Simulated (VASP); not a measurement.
# Initial- and final-state core-level shifts of Zn2Rh3

Aim: how the core levels of Zn2Rh3 differ from atom to atom, with and without the screening of the hole.

Method: PBEsol; plane waves and PAW (Zn, Rh_pv), in the first sound run; inputs show where later runs differ, in VASP 6.6.1.

### 1. Starting point

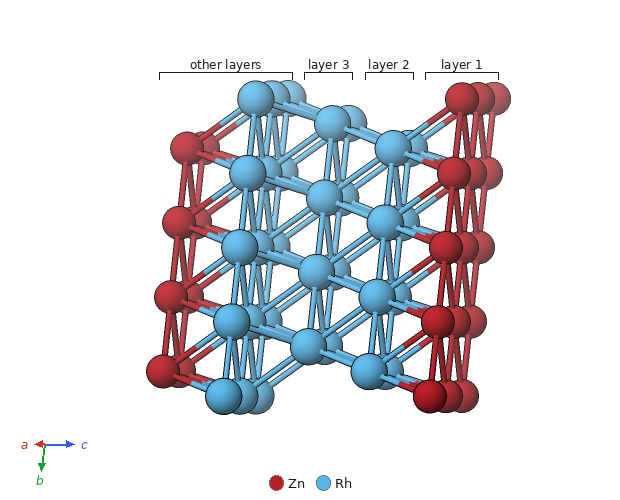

Start, viewed from the side, with the c axis across the page; zinc red, rhodium blue. 1×2×1 cells are drawn. Some periodic images of atoms are drawn too.

The cell holds 20 atoms: 8 Zn and 12 Rh. Its edges and angles: a = 5.416 Å, b = 5.416 Å, c = 22.845 Å, α = 90.0°, β = 90.0°, γ = 60.0°. It derives from Rh. Overlayer: added Zn, how one layer, both faces. Regions: layer 1, 4 atoms (4 Zn); layer 2, 4 atoms (4 Rh); layer 3, 4 atoms (4 Rh); other layers, 8 atoms (4 Rh and 4 Zn). Vacuum lies along c.

### 2. Relaxation

The free atoms are relaxed first inside the given cell, which is kept (ISIF = 0), since local probes depend on the positions.

INCAR reads:

```
SYSTEM = Zn2Rh3
PREC = Normal
ENCUT = 330
EDIFF = 1E-05
NELM = 100
ISMEAR = 0
SIGMA = 0.1
LREAL = Auto
ALGO = Fast
GGA = PS
NBANDS = 171
LASPH = .TRUE.
LWAVE = .FALSE.
LCHARG = .FALSE.
KPAR = 2
NCORE = 4
IBRION = 2
NSW = 50
ISIF = 0
EDIFFG = -0.05
```

POSCAR reads:

```
Zn2Rh3
1.0
    5.4164379439      0.0000000000      0.0000000000
    2.7082189719      4.6907728574      0.0000000000
    0.0000000000      0.0000000000     22.8450061240
Zn Rh
8 12
Selective dynamics
Direct
    0.0000000000      0.0000000000      0.6935873000  T T T
    0.5000000000      0.0000000000      0.6935873000  T T T
    0.0000000000      0.5000000000      0.6935873000  T T T
    0.5000000000      0.5000000000      0.6935873000  T T T
    0.8333333330      0.3333333330      0.3064127000  T T T
    0.3333333330      0.3333333330      0.3064127000  T T T
    0.8333333330      0.8333333330      0.3064127000  T T T
    0.3333333330      0.8333333330      0.3064127000  T T T
    0.8333333330      0.3333333330      0.5967936500  T T T
    0.3333333330      0.3333333330      0.5967936500  T T T
    0.8333333330      0.8333333330      0.5967936500  T T T
    0.3333333330      0.8333333330      0.5967936500  T T T
    0.1666666670      0.1666666670      0.5000000000  F F F
    0.6666666670      0.1666666670      0.5000000000  F F F
    0.1666666670      0.6666666670      0.5000000000  F F F
    0.6666666670      0.6666666670      0.5000000000  F F F
    0.0000000000      0.0000000000      0.4032063500  T T T
    0.5000000000      0.0000000000      0.4032063500  T T T
    0.0000000000      0.5000000000      0.4032063500  T T T
    0.5000000000      0.5000000000      0.4032063500  T T T
```

KPOINTS reads:

```
Automatic mesh
0
Gamma
4 4 1
0 0 0
```

Potentials, in the order of the species: Zn and Rh_pv (PBE family, release 64).

Launch:

```
$ mpirun -np 8 vasp_std
```

The program printed:

```text
[banner, memory and clock lines left out]
running    8 mpi-ranks, on    1 nodes
 distrk:  each k-point on    4 cores,    2 groups
 distr:  one band on    4 cores,    1 groups

 POSCAR found type information on POSCAR ZnRh
 POSCAR found :  2 types and      20 ions
|                                                                             |
|               ----> ADVICE to this user running VASP <----                  |
|                                                                             |
|     You enforced a specific xc type in the INCAR file but a different       |
|     [... a line on the potential file left out ...]
|     I HOPE YOU KNOW WHAT YOU ARE DOING!                                     |
|                                                                             |

 LDA part: xc-table for (Slater+PW92), standard interpolation
 POSCAR, INCAR and KPOINTS ok, starting setup
 FFT: planning ... GRIDC
 FFT: planning ... GRID_SOFT
 FFT: planning ... GRID
 WAVECAR not read
 entering main loop
       N       E                     dE             d eps       ncg     rms          rms(c)
DAV:   1     0.275705443627E+04    0.27571E+04   -0.12378E+05  1560   0.139E+03
DAV:   2     0.138558064508E+03   -0.26185E+04   -0.25258E+04  1376   0.451E+02
DAV:   3    -0.108125192357E+03   -0.24668E+03   -0.22574E+03  1444   0.149E+02
DAV:   4    -0.118437751395E+03   -0.10313E+02   -0.10088E+02  1472   0.320E+01
DAV:   5    -0.118618688440E+03   -0.18094E+00   -0.18058E+00  1720   0.355E+00    0.346E+01
RMM:   6    -0.110531597833E+03    0.80871E+01   -0.24670E+01  1368   0.162E+01    0.151E+01
RMM:   7    -0.116041209069E+03   -0.55096E+01   -0.13177E+01  1371   0.108E+01    0.225E+01
RMM:   8    -0.109917576855E+03    0.61236E+01   -0.42611E+00  1373   0.528E+00    0.982E+00
RMM:   9    -0.109472314629E+03    0.44526E+00   -0.18392E+00  1369   0.347E+00    0.685E+00
RMM:  10    -0.108969929685E+03    0.50238E+00   -0.42012E-01  1373   0.166E+00    0.167E+00
RMM:  11    -0.108945082469E+03    0.24847E-01   -0.20958E-02  1380   0.407E-01    0.784E-01
RMM:  12    -0.108942755741E+03    0.23267E-02   -0.86143E-03  1377   0.298E-01    0.299E-01
RMM:  13    -0.108942329978E+03    0.42576E-03   -0.22562E-03  1413   0.140E-01    0.125E-01
RMM:  14    -0.108942331249E+03   -0.12712E-05   -0.57158E-04  1422   0.751E-02    0.606E-02
RMM:  15    -0.108942325519E+03    0.57301E-05   -0.16337E-04  1383   0.323E-02    0.133E-02
RMM:  16    -0.108942375211E+03   -0.49693E-04   -0.48590E-05   992   0.173E-02    0.107E-02
RMM:  17    -0.108942404499E+03   -0.29287E-04   -0.16622E-05   842   0.932E-03    0.713E-03
RMM:  18    -0.108942443111E+03   -0.38612E-04   -0.71718E-06   807   0.676E-03    0.574E-03
RMM:  19    -0.108942461849E+03   -0.18738E-04   -0.37882E-06   791   0.568E-03    0.154E-03
RMM:  20    -0.108942463128E+03   -0.12797E-05   -0.13053E-06   701   0.339E-03
   1 F= -.10894246E+03 E0= -.10889532E+03  d E =-.108942E+03
 curvature:   0.00 expect dE= 0.000E+00 dE for cont linesearch  0.000E+00
 trial: gam= 0.00000 g(F)=  0.714E-01 g(S)=  0.000E+00 ort = 0.000E+00 (trialstep = 0.100E+01)
 search vector abs. value=  0.714E-01
 bond charge predicted
       N       E                     dE             d eps       ncg     rms          rms(c)
DAV:   1    -0.108995226628E+03   -0.52765E-01   -0.17324E+01  1445   0.109E+01    0.332E-01
RMM:   2    -0.109008607734E+03   -0.13381E-01   -0.13520E-01  1510   0.130E+00    0.293E-01
RMM:   3    -0.109010077564E+03   -0.14698E-02   -0.13704E-02  1420   0.394E-01    0.378E-01
RMM:   4    -0.109009139656E+03    0.93791E-03   -0.26797E-03  1427   0.171E-01    0.125E-01
RMM:   5    -0.109009300419E+03   -0.16076E-03   -0.62116E-04  1427   0.754E-02    0.701E-02
RMM:   6    -0.109009260872E+03    0.39548E-04   -0.16375E-04  1348   0.430E-02    0.182E-02
RMM:   7    -0.109009266694E+03   -0.58225E-05   -0.29603E-05   947   0.182E-02
   2 F= -.10900927E+03 E0= -.10896063E+03  d E =-.668036E-01
[...]
3 F= -.10915543E+03 E0= -.10910019E+03  d E =-.212969E+00
[...]
4 F= -.10911367E+03 E0= -.10904690E+03  d E =-.171207E+00
[...]
5 F= -.10919311E+03 E0= -.10913233E+03  d E =-.250651E+00
 curvature:  -1.01 expect dE=-0.405E-01 dE for cont linesearch -0.124E-03
 trial: gam= 0.52210 g(F)=  0.403E-01 g(S)=  0.000E+00 ort = 0.296E-02 (trialstep = 0.206E+01)
 search vector abs. value=  0.628E-01
 bond charge predicted
       N       E                     dE             d eps       ncg     rms          rms(c)
DAV:   1    -0.108432797228E+03    0.76031E+00   -0.88080E+01  1563   0.520E+01    0.184E+00
RMM:   2    -0.109241398890E+03   -0.80860E+00   -0.81954E+00  1519   0.981E+00    0.196E+00
RMM:   3    -0.109270103252E+03   -0.28704E-01   -0.60851E-01  1495   0.248E+00    0.220E+00
RMM:   4    -0.109236494147E+03    0.33609E-01   -0.91168E-02  1549   0.936E-01    0.642E-01
RMM:   5    -0.109238033968E+03   -0.15398E-02   -0.24643E-02  1436   0.459E-01    0.606E-01
RMM:   6    -0.109234270407E+03    0.37636E-02   -0.87246E-03  1431   0.267E-01    0.268E-01
RMM:   7    -0.109234294446E+03   -0.24039E-04   -0.23361E-03  1449   0.144E-01    0.528E-02
RMM:   8    -0.109234370364E+03   -0.75918E-04   -0.58579E-04  1595   0.654E-02    0.274E-02
RMM:   9    -0.109234377594E+03   -0.72308E-05   -0.92722E-05  1243   0.270E-02
   6 F= -.10923438E+03 E0= -.10917407E+03  d E =-.412630E-01
 trial-energy change:   -0.041263  1 .order   -0.041346   -0.086117    0.003424
 step:   1.9810(harm=  1.9810)  dis= 0.03416  next Energy=  -109.234527 (dE=-0.414E-01)
 reached required accuracy - stopping structural energy minimisation
```

Elapsed: 3.5 min, on 8 MPI ranks of Intel Xeon Platinum 8375C at 2.90GHz (Ice Lake), shared host; peak memory 1.4 GiB; 23 min of CPU time.

Lines that name or quote the potential files are left out of all logs, and their timing lines are given in words.

Parts of OUTCAR (step 2):

```text
ion  position               nearest neighbor table
   1  0.000  0.000  0.694-   9 2.71  12 2.71  11 2.71   3 2.71   3 2.71   4 2.71   4 2.71   2 2.71
                             2 2.71
   2  0.500  0.000  0.694-  10 2.71  11 2.71  12 2.71   4 2.71   4 2.71   3 2.71   3 2.71   1 2.71
                             1 2.71
   3  0.000  0.500  0.694-  11 2.71  10 2.71   9 2.71   1 2.71   1 2.71   2 2.71   2 2.71   4 2.71
                             4 2.71
   4  0.500  0.500  0.694-  12 2.71   9 2.71  10 2.71   2 2.71   2 2.71   1 2.71   1 2.71   3 2.71
                             3 2.71
   5  0.833  0.333  0.306-  17 2.71  20 2.71  19 2.71   7 2.71   7 2.71   8 2.71   8 2.71   6 2.71
                             6 2.71
   6  0.333  0.333  0.306-  18 2.71  19 2.71  20 2.71   8 2.71   8 2.71   7 2.71   7 2.71   5 2.71
                             5 2.71
   7  0.833  0.833  0.306-  19 2.71  18 2.71  17 2.71   5 2.71   5 2.71   6 2.71   6 2.71   8 2.71
                             8 2.71
   8  0.333  0.833  0.306-  20 2.71  17 2.71  18 2.71   6 2.71   6 2.71   5 2.71   5 2.71   7 2.71
                             7 2.71
   9  0.833  0.333  0.597-  14 2.71   1 2.71   4 2.71  16 2.71   3 2.71  13 2.71  11 2.71  11 2.71
                            12 2.71  12 2.71  10 2.71  10 2.71
  10  0.333  0.333  0.597-  13 2.71   2 2.71   3 2.71  15 2.71   4 2.71  14 2.71  12 2.71  12 2.71
                            11 2.71  11 2.71   9 2.71   9 2.71
  11  0.833  0.833  0.597-  16 2.71   3 2.71   2 2.71  14 2.71   1 2.71  15 2.71   9 2.71   9 2.71
                            10 2.71  10 2.71  12 2.71  12 2.71
  12  0.333  0.833  0.597-  15 2.71   4 2.71   1 2.71  13 2.71   2 2.71  16 2.71  10 2.71  10 2.71
                             9 2.71   9 2.71  11 2.71  11 2.71
  13  0.167  0.167  0.500-  10 2.71  19 2.71  18 2.71  12 2.71  17 2.71   9 2.71  15 2.71  15 2.71
                            16 2.71  16 2.71  14 2.71  14 2.71
  14  0.667  0.167  0.500-   9 2.71  20 2.71  17 2.71  11 2.71  18 2.71  10 2.71  16 2.71  16 2.71
                            15 2.71  15 2.71  13 2.71  13 2.71
  15  0.167  0.667  0.500-  12 2.71  17 2.71  20 2.71  10 2.71  19 2.71  11 2.71  13 2.71  13 2.71
                            14 2.71  14 2.71  16 2.71  16 2.71
  16  0.667  0.667  0.500-  11 2.71  18 2.71  19 2.71   9 2.71  20 2.71  12 2.71  14 2.71  14 2.71
                            13 2.71  13 2.71  15 2.71  15 2.71
  17  0.000  0.000  0.403-   5 2.71  15 2.71   8 2.71  14 2.71   7 2.71  13 2.71  19 2.71  19 2.71
                            20 2.71  20 2.71  18 2.71  18 2.71
  18  0.500  0.000  0.403-   6 2.71  16 2.71   7 2.71  13 2.71   8 2.71  14 2.71  20 2.71  20 2.71
                            19 2.71  19 2.71  17 2.71  17 2.71
  19  0.000  0.500  0.403-   7 2.71  13 2.71   6 2.71  16 2.71   5 2.71  15 2.71  17 2.71  17 2.71
                            18 2.71  18 2.71  20 2.71  20 2.71
  20  0.500  0.500  0.403-   8 2.71  14 2.71   5 2.71  15 2.71   6 2.71  16 2.71  18 2.71  18 2.71
                            17 2.71  17 2.71  19 2.71  19 2.71

  LATTYP: Found a hexagonal cell.
 ALAT       =     5.4164379438
 C/A-ratio  =     4.2177176884

 Subroutine GETGRP returns: Found 12 space group operations
 (whereof  6 operations were pure point group operations)

The static configuration has the point symmetry C_3v.
 The point group associated with its full space group is D_3d.

 Found      4 irreducible k-points:

   k-points           NKPTS =      4   k-points in BZ     NKDIM =      4   number of bands    NBANDS=    171

   dimension x,y,z NGX =    24 NGY =   24 NGZ =  108
   dimension x,y,z NGXF=    48 NGYF=   48 NGZF=  216

   ENCUT  =  330.0 eV  24.25 Ry    4.92 a.u.   8.02  8.02 33.84*2*pi/ulx,y,z

   NELECT =     276.0000    total number of electrons

 k-points in reciprocal lattice and weights: Automatic mesh
   0.00000000  0.00000000  0.00000000       0.062
   0.25000000 -0.00000000  0.00000000       0.375
   0.50000000 -0.00000000  0.00000000       0.188
   0.50000000  0.25000000  0.00000000       0.375

 average (electrostatic) potential at core
       1 -37.6938       2 -37.6938       3 -37.6938       4 -37.6938       5 -37.6938
       6 -37.6938       7 -37.6938       8 -37.6938       9 -80.7353      10 -80.7353
      11 -80.7353      12 -80.7353      13 -81.0093      14 -81.0093      15 -81.0093
      16 -81.0093      17 -80.7353      18 -80.7353      19 -80.7353      20 -80.7353

 E-fermi :   1.5725

 k-point     1 :       0.0000    0.0000    0.0000
  band No.  band energies     occupation
    ...
    130       0.9022      2.00000
    131       1.4694      1.85485
    132       1.6143      0.55352
    133       1.6144      0.55345
    134       1.6144      0.55345
    135       1.7561      0.00940
    136       1.7561      0.00940
    137       2.0764      0.00000
    138       2.0764      0.00000
    139       2.0764      0.00000
    ...

 k-point     2 :       0.2500   -0.0000    0.0000
  band No.  band energies     occupation
    ...
    133       0.9530      2.00000
    134       1.3057      1.99984
    135       1.3290      1.99942
    136       1.3290      1.99942
    137       1.5915      0.78745
    138       1.7590      0.00835
    139       1.7865      0.00247
    140       1.8381      0.00017
    141       1.8602      0.00005
    142       1.8779      0.00002
    ...

 k-point     3 :       0.5000   -0.0000    0.0000
  band No.  band energies     occupation
    ...
    136       0.5044      2.00000
    137       1.0260      2.00000
    138       1.0260      2.00000
    139       1.5204      1.53830
    140       1.5204      1.53830
    141       1.8150      0.00060
    142       1.8150      0.00060
    143       1.8383      0.00017
    144       1.8383      0.00017
    145       2.1924      0.00000
    ...

  energy-cutoff  :      330.00
  volume of cell :      580.43
      direct lattice vectors                 reciprocal lattice vectors
     5.416437944  0.000000000  0.000000000     0.184623180 -0.106592243  0.000000000
     2.708218972  4.690772857  0.000000000     0.000000000  0.213184486  0.000000000
     0.000000000  0.000000000 22.845006124     0.000000000  0.000000000  0.043773243

 POSITION                                       TOTAL-FORCE (eV/Angst)
 -----------------------------------------------------------------------------------
      5.41644      0.00000     15.69739        -0.000000     -0.000000     -0.029646
      2.70822      0.00000     15.69739         0.000000     -0.000000     -0.029646
      1.35411      2.34539     15.69739         0.000000     -0.000000     -0.029646
      4.06233      2.34539     15.69739         0.000000     -0.000000     -0.029646
      5.41644      1.56359      7.14762        -0.000000      0.000000      0.029646
      2.70822      1.56359      7.14762        -0.000000      0.000000      0.029646
      6.77055      3.90898      7.14762        -0.000000      0.000000      0.029646
      4.06233      3.90898      7.14762        -0.000000      0.000000      0.029646
      5.41644      1.56359     13.57709        -0.000000      0.000000      0.027568
      2.70822      1.56359     13.57709         0.000000      0.000000      0.027568
      6.77055      3.90898     13.57709        -0.000000      0.000000      0.027568
      4.06233      3.90898     13.57709         0.000000      0.000000      0.027568
      1.35411      0.78180     11.42250        -0.000000     -0.000000      0.000000
      4.06233      0.78180     11.42250        -0.000000      0.000000      0.000000
      2.70822      3.12718     11.42250        -0.000000     -0.000000      0.000000
      5.41644      3.12718     11.42250        -0.000000      0.000000      0.000000
      0.00000      0.00000      9.26792        -0.000000     -0.000000     -0.027568
      5.41644      4.69077      9.26792        -0.000000     -0.000000     -0.027568
      6.77055      2.34539      9.26792        -0.000000     -0.000000     -0.027568
      4.06233      2.34539      9.26792         0.000000     -0.000000     -0.027568
 -----------------------------------------------------------------------------------
    total drift:                                0.000001      0.000001      0.000001

  FREE ENERGIE OF THE ION-ELECTRON SYSTEM (eV)
  ---------------------------------------------------
  free  energy   TOTEN  =      -109.2343775945 eV

  energy  without entropy=     -109.1137577637  energy(sigma->0) =     -109.17406768

 reached required accuracy - stopping structural energy minimisation

[... 1 further part left out ...]
```

CONTCAR:

```
Zn2Rh3
   1.00000000000000
     5.4164379439000001    0.0000000000000000    0.0000000000000000
     2.7082189719000000    4.6907728573999998    0.0000000000000000
     0.0000000000000000    0.0000000000000000   22.8450061240000011
  Zn              Rh
     8    12
Selective dynamics
Direct
     1.0000000000000000    0.0000000000000000    0.6871256154301926   T   T   T
     0.5000000000000000    0.0000000000000000    0.6871256154301926   T   T   T
     0.0000000000000000    0.5000000000000000    0.6871256154301926   T   T   T
     0.5000000000000000    0.5000000000000000    0.6871256154301926   T   T   T
     0.8333333329999988    0.3333333329999988    0.3128743845698075   T   T   T
     0.3333333329999988    0.3333333329999988    0.3128743845698075   T   T   T
     0.8333333329999988    0.8333333329999988    0.3128743845698075   T   T   T
     0.3333333329999988    0.8333333329999988    0.3128743845698075   T   T   T
     0.8333333329999988    0.3333333329999988    0.5943131539330490   T   T   T
     0.3333333329999988    0.3333333329999988    0.5943131539330490   T   T   T
     0.8333333329999988    0.8333333329999988    0.5943131539330490   T   T   T
     0.3333333329999988    0.8333333329999988    0.5943131539330490   T   T   T
     0.1666666670000012    0.1666666670000012    0.5000000000000000   F   F   F
     0.6666666670000012    0.1666666670000012    0.5000000000000000   F   F   F
     0.1666666670000012    0.6666666670000012    0.5000000000000000   F   F   F
     0.6666666670000012    0.6666666670000012    0.5000000000000000   F   F   F
     0.0000000000000000    0.0000000000000000    0.4056868460669510   T   T   T
     0.5000000000000000    1.0000000000000000    0.4056868460669510   T   T   T
     1.0000000000000000    0.5000000000000000    0.4056868460669510   T   T   T
     0.5000000000000000    0.5000000000000000    0.4056868460669510   T   T   T
```

The PAW data sets were made with PBE, which is usual practice but a small mismatch for other functionals. The run keeps the 12 symmetry operations of its start, so it cannot find a distortion of lower symmetry.

[end of part 1 of 4]

[Lines on the potential files, build, host, timing and source positions are cut from VASP's logs without a mark.]

[Logs are printed without paths, hosts, clocks, repeated set-up lines and the standing remarks that a program may print on its own settings, such as how far it seeks lower states.]

[Hosts, paths, dates, database ids (printed as entryN), source tags and the programs' standing remarks are cut or masked in the printed files.]
